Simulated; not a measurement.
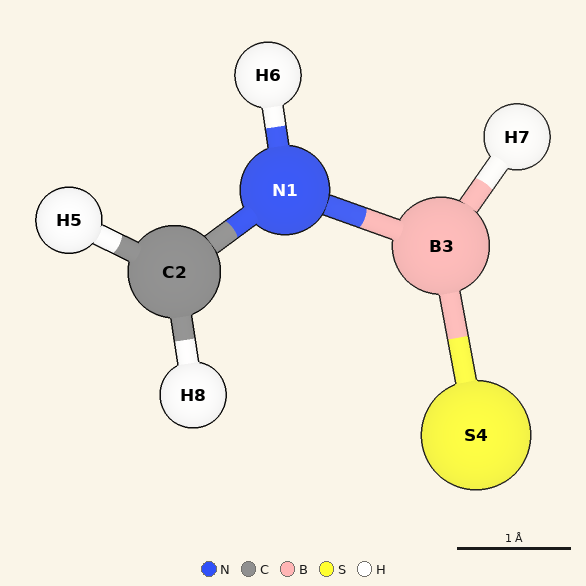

The atoms are numbered. Computed geometry: PBE-D4/def2-SVP optimisation. No frequency run is at hand to confirm it as a minimum.

Q: How are the neighbours of atom 1 arranged?

A: N1 has 3 neighbours (C2 at 1.29, B3 at 1.57, H6 at 1.03 Å); the arrangement is trigonal planar.

Q: What is the geometry at C2?

A: C2 has 3 neighbours (N1 at 1.29, H5 at 1.10, H8 at 1.11 Å); the arrangement is trigonal planar.

Q: Describe the coordination of atom 3.

A: B3 has 3 neighbours (N1 at 1.57, S4 at 1.71, H7 at 1.22 Å); the arrangement is trigonal planar.

Q: What is the dihedral angle C2–N1–B3–S4?

A: 0° in size, that is syn (eclipsed).

Run time: the run behind this (8 atoms in its input) needed 20 s on 2 threads of Arm Neoverse V1. The host was shared, and the program was a development build.
